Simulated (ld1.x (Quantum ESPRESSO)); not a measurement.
**An ultrasoft potential for platinum, from input to tests**

Task: generate the file, and judge it by its errors in other configurations, its logarithmic derivatives, its ghosts and its cutoff.

The numbers are computed with ld1.x (Quantum ESPRESSO) 7.5 (PBEsol, scalar-relativistic, spin-unpolarised reference atom).

**1. The atom and the settings**

The settings as typed:

```json
{"element": "platinum (Pt, Z = 78)", "type": "ultrasoft", "frozen core": "[Xe] 4f14", "valence charge": "10", "reference configuration": "5d8 6s0 6p0 (charge +2)", "partial waves": "6s (bound, empty): rcut 1.60, rcutus 2.00 bohr; 6s channel at -0.85 Ry: rcut 1.60, rcutus 2.00 bohr; 6p (bound, empty): rcut 2.25, rcutus 2.45 bohr; 6p channel at 2 Ry: rcut 2.25, rcutus 2.45 bohr; 5d (bound): rcut 1.15, rcutus 1.45 bohr; 5d channel at -0.65 Ry: rcut 1.15, rcutus 1.45 bohr", "local potential": "all-electron potential smoothed inside 1.10 bohr (lloc = -1)", "core correction": "Bessel-smoothed model core inside 1.35 bohr", "augmentation charge": "built from norm-conserving waves at rcut, not smoothed further"}
```

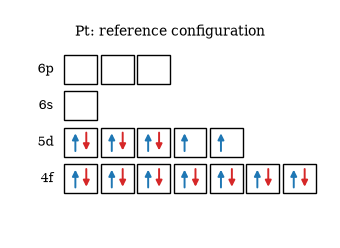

The outer shells as boxes. The arrows follow Hund's rule for the drawing; the calculation itself is spin-unpolarised.

The nodes and maxima of the atom's own shells, from an earlier all-electron run, set the scale for the radii.

All-electron outer shells of the reference configuration (PBEsol, scalar-relativistic, ld1.x):

```csv
shell,level (eV),outermost node (bohr),outermost maximum (bohr)
5p,-76.87,0.53,0.98
5d,-25.91,0.57,1.24
6s,-22.13,1.13,2.18
6p,-14.23,1.33,2.73
5f,-4.07,0.72,5.58
```

**2. Generating the potential**

The input, Pt.in:

```
 &input
   title='Pt', zed=78., rel=1, dft='PBESOL', iswitch=3,
   config='[Xe] 4f14 5d8 6s0 6p0',
   nld=3, rlderiv=2.65, eminld=-4.0, emaxld=5.0, deld=0.02
 /
 &inputp
   pseudotype=3, tm=.true., lloc=-1, rcloc=1.10,
   nlcc=.true., new_core_ps=.true., rcore=1.35,
   file_pseudopw='Pt.UPF', file_wfcaegen='ae.wfc', file_wfcncgen='nc.wfc', file_beta='beta', file_chi='chi', file_wfcusgen='us.wfc'
 /
6
6S  1  0   0.00   0.00  1.60  2.00  0.0
6S  1  0   0.00  -0.85  1.60  2.00  0.0
6P  2  1   0.00   0.00  2.25  2.45  0.0
6P  2  1   0.00   2.00  2.25  2.45  0.0
5D  3  2   8.00   0.00  1.15  1.45  0.0
5D  3  2   0.00  -0.65  1.15  1.45  0.0
 &test
   configts(1)='5d8 6s0 6p0'
 /
```

Command:

```console
$ ld1.x < Pt.in > Pt.out
```

What the program wrote to Pt.out (without the banner and most projector matrices):

```text
     Program LD1 v.7.5
     --------------------------- All-electron run ----------------------------

     Pt
     scalar relativistic calculation

     atomic number is 78.00
     dft =PBESOL   lsd =0 sic =0 latt =0  beta=0.20 tr2=1.0E-14
     Exchange-correlation= PBESOL
                           (   1   4  10   8   0   0   0)
     mesh =1277 r(mesh) =  98.81913 a.u. xmin = -7.00 dx = 0.01250
     1 Ry =  13.60569312 eV, c = 137.03599908

     n l     nl                  e(Ry)          e(Ha)          e(eV)
     1 0     1S 1( 2.00)     -5764.6768     -2882.3384    -78432.4236
     2 0     2S 1( 2.00)     -1013.9886      -506.9943    -13796.0175
     2 1     2P 1( 6.00)      -878.9700      -439.4850    -11958.9964
     3 0     3S 1( 2.00)      -239.3467      -119.6733     -3256.4771
     3 1     3P 1( 6.00)      -200.0370      -100.0185     -2721.6419
     4 0     4S 1( 2.00)       -52.6203       -26.3102      -715.9358
     4 1     4P 1( 6.00)       -39.7301       -19.8651      -540.5556
     3 2     3D 1(10.00)      -157.4231       -78.7115     -2141.8498
     5 0     5S 1( 2.00)        -9.0277        -4.5139      -122.8287
     5 1     5P 1( 6.00)        -5.6498        -2.8249       -76.8698
     4 2     4D 1(10.00)       -24.0861       -12.0431      -327.7085
     4 3     4F 1(14.00)        -6.7001        -3.3501       -91.1599
     5 2     5D 1( 8.00)        -1.9043        -0.9521       -25.9090
     6 0     6S 1( 0.00)        -1.6265        -0.8132       -22.1293
     6 1     6P 1( 0.00)        -1.0462        -0.5231       -14.2348

     final scf error:  5.3E-15 reached in  31 iterations

     Etot =  -36814.585326 Ry,  -18407.292663 Ha, -500887.950396 eV

     Ekin =   41066.121880 Ry,   20533.060940 Ha,  558733.052046 eV
     Encl =  -91389.769608 Ry,  -45694.884804 Ha,-1243421.159871 eV
     Eh   =   14205.894593 Ry,    7102.947297 Ha,  193281.042370 eV
     Exc  =    -696.832190 Ry,    -348.416095 Ha,   -9480.884941 eV

     normalization and overlap integrals

     s(1S/1S) =  1.000000  <r> =   0.0171  <r2> =    0.0004  r(max) =   0.0106
     s(2S/2S) =  1.000000  <r> =   0.0724  <r2> =    0.0062  r(max) =   0.0612
     s(2P/2P) =  1.000000  <r> =   0.0652  <r2> =    0.0052  r(max) =   0.0507
     s(3S/3S) =  1.000000  <r> =   0.1871  <r2> =    0.0401  r(max) =   0.1726
     s(3P/3P) =  1.000000  <r> =   0.1882  <r2> =    0.0411  r(max) =   0.1726
     s(4S/4S) =  1.000000  <r> =   0.4151  <r2> =    0.1945  r(max) =   0.3890
     s(4P/4P) =  1.000000  <r> =   0.4420  <r2> =    0.2221  r(max) =   0.4089
     s(3D/3D) =  1.000000  <r> =   0.1705  <r2> =    0.0340  r(max) =   0.1396
     s(5S/5S) =  1.000000  <r> =   0.9511  <r2> =    1.0151  r(max) =   0.8657
     s(5P/5P) =  1.000000  <r> =   1.0997  <r2> =    1.3677  r(max) =   0.9810
     s(4D/4D) =  1.000000  <r> =   0.4683  <r2> =    0.2536  r(max) =   0.4193
     s(4F/4F) =  1.000000  <r> =   0.5161  <r2> =    0.3245  r(max) =   0.3842
     s(5D/5D) =  1.000000  <r> =   1.5553  <r2> =    2.8312  r(max) =   1.2439
     s(6S/6S) =  1.000000  <r> =   2.4798  <r2> =    6.9017  r(max) =   2.1832
     s(6P/6P) =  1.000000  <r> =   3.1571  <r2> =   11.2147  r(max) =   2.7341

     ------------------------ End of All-electron run ------------------------

     --------------------- Generating US pseudopotential ---------------------

      Generating local potential from pseudized AE potential:
      Matching radius rcloc =   1.1000

      Local pseudo, rcloc= 1.098 Estimated cut-off energy=    20.37 Ry

      Computing core charge for nlcc:

       r > 1.36 : true rho core
      Core charge pseudized with two Bessel functions
      Integrated core pseudo-charge :  15.68

      Wfc   6S  rcut= 1.597  Using Troullier-Martins method
      Wfc-us  6S rcutus= 2.000  Estimated cut-off energy=    10.58 Ry

      Wfc   6S  rcut= 1.597  Using Troullier-Martins method
      Wfc-us  6S rcutus= 2.000  Estimated cut-off energy=    11.49 Ry

      Wfc   6P  rcut= 2.267  Using Troullier-Martins method
      Wfc-us  6P rcutus= 2.443  Estimated cut-off energy=    12.11 Ry

      Wfc   6P  rcut= 2.267  Using Troullier-Martins method
      Wfc-us  6P rcutus= 2.443  Estimated cut-off energy=    17.94 Ry

      Wfc   5D  rcut= 1.154  Using Troullier-Martins method
      Wfc-us  5D rcutus= 1.445  Estimated cut-off energy=    54.15 Ry

      Wfc   5D  rcut= 1.154  Using Troullier-Martins method
      Wfc-us  5D rcutus= 1.445  Estimated cut-off energy=    57.24 Ry

     ------------------- End of pseudopotential generation -------------------

     [... the all-electron block is printed once more ...]


     Computing logarithmic derivative in   2.65000

       Warning: n=1, l=0 expected 0 nodes, found 1
       Setting wfc to zero for this iteration
       (This warning will only be printed once per wavefunction)

       Zero norm: self consistency problem; state:  2 (l=  0, j=0.0)
     Computing logarithmic derivative in   2.65000
     Computing the partial wave expansion
     R is outside the sphere for l=    0 j= 0.00
     R is outside the sphere for l=    0 j= 0.00
     R is outside the sphere for l=    1 j= 0.00
     R is outside the sphere for l=    1 j= 0.00
     R is outside the sphere for l=    2 j= 0.00
     R is outside the sphere for l=    2 j= 0.00

     ---------------------- Testing the pseudopotential ----------------------

     Pt
     scalar relativistic calculation

     atomic number is 78.00   valence charge is 10.00
     dft =PBESOL   lsd =0 sic =0 latt =0  beta=0.20 tr2=1.0E-14
     mesh =1277 r(mesh) =  98.81913 xmin = -7.00 dx = 0.01250

     n l     nl             e AE (Ry)        e PS (Ry)    De AE-PS (Ry)
     3 2     5D   1( 8.00)       -1.90428       -1.90429        0.00001
     1 0     6S   1( 0.00)       -1.62648       -1.62648        0.00000
     2 1     6P   1( 0.00)       -1.04624       -1.04624        0.00000

     eps = 5.4E-15  iter =  3

     Etot =  -36814.585326 Ry,  -18407.292663 Ha, -500887.950396 eV
     Etotps =   -81.659880 Ry,     -40.829940 Ha,   -1111.039274 eV

     Ekin =      44.051145 Ry,      22.025573 Ha,     599.346363 eV
     Encl =    -126.051899 Ry,     -63.025950 Ha,   -1715.023458 eV
     Ehrt =      37.127102 Ry,      18.563551 Ha,     505.139957 eV
     Ecxc =     -42.131090 Ry,     -21.065545 Ha,    -573.222681 eV
     (Ecc =     -30.435976 Ry,     -15.217988 Ha,    -414.102555 eV)
     Epseu=       5.344861 Ry,       2.672431 Ha,      72.720544 eV

     ---------------------- End of pseudopotential test ----------------------
```

Run time: 3 s. Hardware: 1 thread of Neoverse-V1, shared host. This counts the later configuration tests of the new file too.

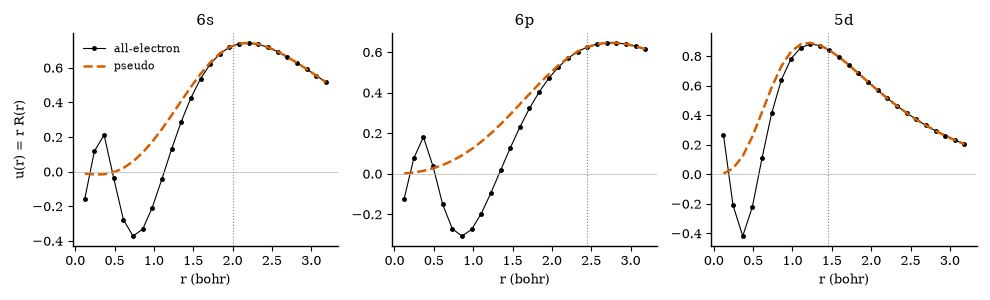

All-electron and pseudo partial waves (6s, 6p, 5d), with the matching radii dotted. The curves join 26 sampled radii, too few to resolve the innermost nodes.

**3. Testing the new file in other configurations**

The input, Pt.test.in:

```
 &input
   title='Pt', zed=78., rel=1, dft='PBESOL', iswitch=2,
   config='[Xe] 4f14 5d8 6s0 6p0'
 /
 &test
   file_pseudo='Pt.UPF', nconf=8,
   configts(1)='5d8 6s0 6p0',
   configts(2)='5d9 6s1 6p0',
   configts(3)='5d9 6s0 6p0',
   configts(4)='5d7 6s0 6p0',
   configts(5)='5d6 6s0 6p0',
   configts(6)='5d9 6s0.5 6p0',
   configts(7)='5d8 6s1 6p1',
   configts(8)='5d10 6s0 6p0'
 /
```

Command:

```console
$ ld1.x < Pt.test.in > Pt.test.out
```

Pt.test.out, the pseudopotential blocks, each with the warnings that came before it:

```text
     Warning: n=1, l=0 expected 0 nodes, found 1
     ---------------------- Testing the pseudopotential ----------------------

     Pt
     scalar relativistic calculation

     atomic number is 78.00   valence charge is 10.00
     dft =PBESOL   lsd =0 sic =0 latt =0  beta=0.20 tr2=1.0E-14
     mesh =1277 r(mesh) =  98.81913 xmin = -7.00 dx = 0.01250

     n l     nl             e AE (Ry)        e PS (Ry)    De AE-PS (Ry)
     3 2     5D   1( 8.00)       -1.90428       -1.90429        0.00001
     1 0     6S   1( 0.00)       -1.62648       -1.62648        0.00000
     2 1     6P   1( 0.00)       -1.04624       -1.04624        0.00000

     eps = 5.4E-15  iter =  3

     Etot =  -36814.585326 Ry,  -18407.292663 Ha, -500887.950396 eV
     Etotps =   -81.659880 Ry,     -40.829940 Ha,   -1111.039274 eV

     Ekin =      44.051145 Ry,      22.025573 Ha,     599.346363 eV
     Encl =    -126.051899 Ry,     -63.025950 Ha,   -1715.023458 eV
     Ehrt =      37.127102 Ry,      18.563551 Ha,     505.139957 eV
     Ecxc =     -42.131090 Ry,     -21.065545 Ha,    -573.222681 eV
     (Ecc =     -30.435976 Ry,     -15.217988 Ha,    -414.102555 eV)
     Epseu=       5.344861 Ry,       2.672431 Ha,      72.720544 eV

     ---------------------- End of pseudopotential test ----------------------

     BEWARE! Errors in PS-KS equations
     Warning: n=3, l=2 expected 0 nodes, found 1
     ---------------------- Testing the pseudopotential ----------------------

     Pt
     [...]
     n l     nl             e AE (Ry)        e PS (Ry)    De AE-PS (Ry)
     3 2     5D   1( 9.00)       -0.45326       -1.04958        0.59632  !
     1 0     6S   1( 1.00)       -0.41873       -0.41873        0.00000
     2 1     6P   1( 0.00)       -0.05721       -0.07437        0.01716  !

     eps = 8.6E-15  iter = 42

     Etot =  -36816.733069 Ry,  -18408.366535 Ha, -500917.171929 eV
     Etotps =   -83.545984 Ry,     -41.772992 Ha,   -1136.701026 eV
     dEtot_ae =      -2.147743 Ry
     dEtot_ps =      -1.886104 Ry,   Delta E=      -0.261639 Ry

     [...]
     ---------------------- End of pseudopotential test ----------------------

     ---------------------- Testing the pseudopotential ----------------------

     Pt
     [...]
     n l     nl             e AE (Ry)        e PS (Ry)    De AE-PS (Ry)
     3 2     5D   1( 9.00)       -1.05345       -1.04958       -0.00387
     1 0     6S   1( 0.00)       -0.94766       -0.94766        0.00000
     2 1     6P   1( 0.00)       -0.48245       -0.48476        0.00231

     eps = 2.6E-15  iter =  7

     Etot =  -36816.055030 Ry,  -18408.027515 Ha, -500907.946740 eV
     Etotps =   -83.127256 Ry,     -41.563628 Ha,   -1131.003935 eV
     dEtot_ae =      -1.469704 Ry
     dEtot_ps =      -1.467376 Ry,   Delta E=      -0.002329 Ry

     [...]
     ---------------------- End of pseudopotential test ----------------------

     ---------------------- Testing the pseudopotential ----------------------

     Pt
     [...]
     n l     nl             e AE (Ry)        e PS (Ry)    De AE-PS (Ry)
     3 2     5D   1( 7.00)       -2.85146       -2.86341        0.01195  !
     1 0     6S   1( 0.00)       -2.37619       -2.37619        0.00000
     2 1     6P   1( 0.00)       -1.69056       -1.68864       -0.00192

     eps = 9.1E-17  iter =  7

     Etot =  -36812.215138 Ry,  -18406.107569 Ha, -500855.702347 eV
     Etotps =   -79.283972 Ry,     -39.641986 Ha,   -1078.713397 eV
     dEtot_ae =       2.370188 Ry
     dEtot_ps =       2.375908 Ry,   Delta E=      -0.005720 Ry

     [...]
     ---------------------- End of pseudopotential test ----------------------

     ---------------------- Testing the pseudopotential ----------------------

     Pt
     [...]
     n l     nl             e AE (Ry)        e PS (Ry)    De AE-PS (Ry)
     3 2     5D   1( 6.00)       -3.87780       -3.91126        0.03346  !
     1 0     6S   1( 0.00)       -3.18526       -3.18526        0.00000
     2 1     6P   1( 0.00)       -2.40062       -2.39904       -0.00157

     eps = 5.3E-17  iter =  7

     Etot =  -36808.857436 Ry,  -18404.428718 Ha, -500810.018485 eV
     Etotps =   -75.903516 Ry,     -37.951758 Ha,   -1032.719942 eV
     dEtot_ae =       5.727890 Ry
     dEtot_ps =       5.756365 Ry,   Delta E=      -0.028475 Ry

     [...]
     ---------------------- End of pseudopotential test ----------------------

     BEWARE! Errors in PS-KS equations
     ---------------------- Testing the pseudopotential ----------------------

     Pt
     [...]
     n l     nl             e AE (Ry)        e PS (Ry)    De AE-PS (Ry)
     3 2     5D   1( 9.00)       -0.74343       -1.04958        0.30615  !
     1 0     6S   1( 0.50)       -0.67585       -0.67585        0.00000
     2 1     6P   1( 0.00)       -0.25856       -0.33613        0.07757  !

     eps = 5.8E-15  iter = 27

     Etot =  -36816.460210 Ry,  -18408.230105 Ha, -500913.459495 eV
     Etotps =   -83.465182 Ry,     -41.732591 Ha,   -1135.601649 eV
     dEtot_ae =      -1.874884 Ry
     dEtot_ps =      -1.805301 Ry,   Delta E=      -0.069583 Ry

     [...]
     ---------------------- End of pseudopotential test ----------------------

     BEWARE! Errors in PS-KS equations
     Warning: n=2, l=1 expected 0 nodes, found 1
     ---------------------- Testing the pseudopotential ----------------------

     Pt
     [...]
     n l     nl             e AE (Ry)        e PS (Ry)    De AE-PS (Ry)
     3 2     5D   1( 8.00)       -0.73308       -0.36815       -0.36492  !
     1 0     6S   1( 1.00)       -0.58353       -0.75858        0.17506  !
     2 1     6P   1( 1.00)       -0.15401       -0.17024        0.01622  !

     eps = 2.3E-15  iter = 19

     Etot =  -36816.245953 Ry,  -18408.122977 Ha, -500910.544378 eV
     Etotps =   -34.310026 Ry,     -17.155013 Ha,    -466.811683 eV
     dEtot_ae =      -1.660627 Ry
     dEtot_ps =      47.349855 Ry,   Delta E=     -49.010482 Ry

     [...]
     ---------------------- End of pseudopotential test ----------------------

     ---------------------- Testing the pseudopotential ----------------------

     Pt
     [...]
     n l     nl             e AE (Ry)        e PS (Ry)    De AE-PS (Ry)
     3 2     5D   1(10.00)       -0.32915       -0.32682       -0.00233
     1 0     6S   1( 0.00)       -0.36070       -0.36070        0.00000
     2 1     6P   1( 0.00)       -0.03510       -0.03763        0.00253

     eps = 2.5E-15  iter =  9

     Etot =  -36816.733870 Ry,  -18408.366935 Ha, -500917.182822 eV
     Etotps =   -83.802640 Ry,     -41.901320 Ha,   -1140.192997 eV
     dEtot_ae =      -2.148544 Ry
     dEtot_ps =      -2.142759 Ry,   Delta E=      -0.005785 Ry

     [...]
     ---------------------- End of pseudopotential test ----------------------
```

3 tests gave no usable energy difference (5d9 6s1 6p0; 5d9 6s0.5 6p0; 5d8 6s1 6p1).

Energies count from the reference configuration 5d8 6s0 6p0; the error is all-electron less pseudo.

```tsv
valence configuration	charge	ΔE all-electron (eV)	error AE − PS (meV)
5d9 6s0 6p0	+1	-19.996	-32
5d7 6s0 6p0	+3	32.248	-78
5d6 6s0 6p0	+4	77.932	-387
5d10 6s0 6p0	0	-29.232	-79
```

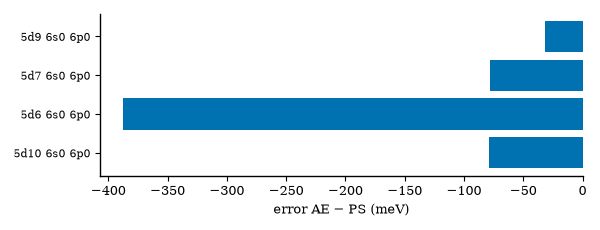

Error of the potential in each test configuration.

**4. Logarithmic derivatives**

Taken from the files of the generation run. The phase is arctan(r·u′/u) with u = r·R, unwrapped, with energies in Ry. A pole is an energy at which the radial function vanishes at the test radius. The pseudo phase is shifted by a multiple of π to meet the all-electron one at the reference energy. Levels narrower than the energy grid can be missing from the poles. Left out: p, where the overlap operator is not positive , so their phases aren't trusted. The last column is the largest difference on the grid between −1 and +1 Ry.

| channel | radius (bohr) | reference (Ry) | poles AE | poles PS | window around the reference with phases within 0.05 rad (Ry) | largest difference near zero (rad) |
| --- | --- | --- | --- | --- | --- | --- |
| s | 2.65 | -1.63 | 0.09 | -2.21, 0.09 | -2.2 to 3.8 | 0.000 |
| d | 2.65 | -1.90 | -1.60, 4.60 | -1.60, 4.60 | the whole range | 0.000 |

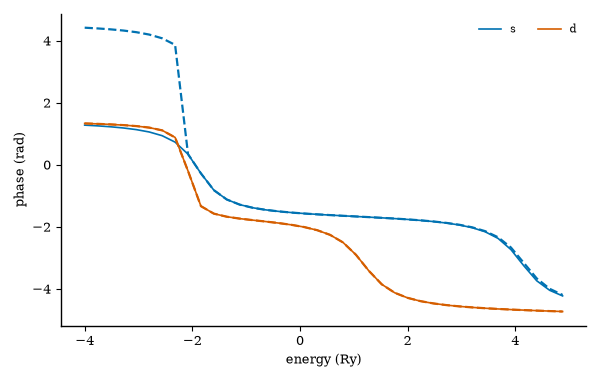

All-electron (solid) and pseudo (dashed) phases against energy.

**5. Cutoff and ghost test in a Bessel basis**

This step uses the generator's waves and projectors in a separate script. Basis: spherical Bessel functions vanishing at 20 bohr, q² up to the cutoff; potential fixed at the reference.

No cutoffs are read. The overlap operator is not positive in p (lowest eigenvalue -0.035), so the test is not defined there. Ghost test: ghost states, bound below the all-electron valence or empty levels of the same l: s at -222.4 eV, s at -27.1 eV (p not tested).

**6. Outcome**

| quantity | value |
| --- | --- |
| cutoffs | not determined |
| bound ghosts | s at -222.36 eV, s at -27.06 eV |
| largest test error (AE − PS) | -387 meV, for 5d6 6s0 6p0 (3 tests unsolved) |
| largest phase difference near zero energy, channels read | 0.000 rad |
| lowest eigenvalue of the overlap (Bessel basis) | -0.035 (p) |

**Reading.** A bound ghost (s) makes it unfit for use: electrons can fall into a state that the atom doesn't have. The overlap operator is not positive definite in p, so a plane-wave run would break down once the basis is large enough. By total energies transferability is poor: the largest error is 387 meV on 77.9 eV, for 5d6 6s0 6p0. That test lies far up in energy; among those under 40 eV, nearer to bonding, the largest error is 79 meV. Of the tests 3 gave no usable energy difference, which is a warning in itself. No cutoffs are read. Near zero energy the phases of the channels with partial waves that could be evaluated agree within 0.001 rad. The pseudo curves have a pole with no partner nearby in the atom's: s at -2.21 Ry.
